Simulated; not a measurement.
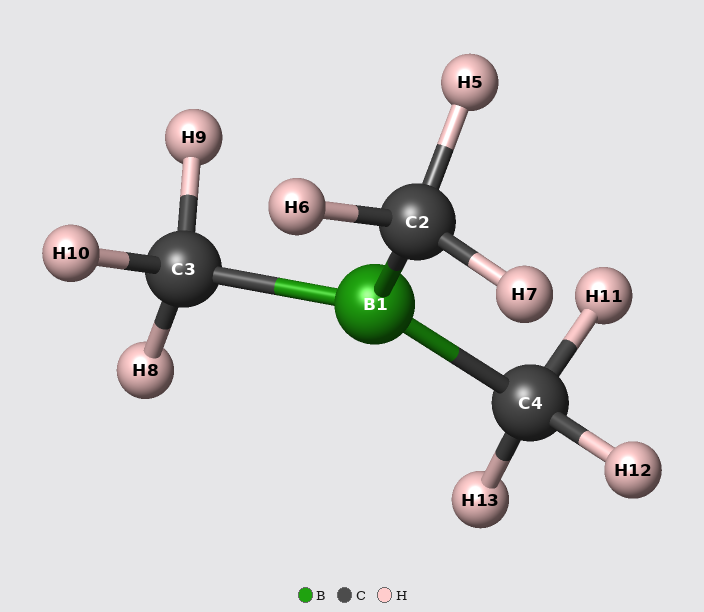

Harmonic vibrations computed with RKS PBE0-D4/def2-TZVP at a stationary point of the same level.

Q: Minimum or transition state?

A: A first-order saddle point: one imaginary frequency, 114i cm⁻¹.

Q: List the wavenumbers.

A: 33 modes: 114i, 41, 43, 324, 324, 347, 630, 631, 691, 816, 884, 885, 990, 1181, 1181, 1317, 1325, 1325, 1422, 1445, 1445, 1458, 1459, 1486, 3014, 3014, 3019, 3087, 3087, 3092, 3126, 3130, 3130 cm⁻¹.

Time and hardware: a run of the PBE0-D4/def2-TZVP vibrational analysis behind this needed 1.8 min of wall time on 4 threads of Arm Neoverse V2. Shared host; development build.
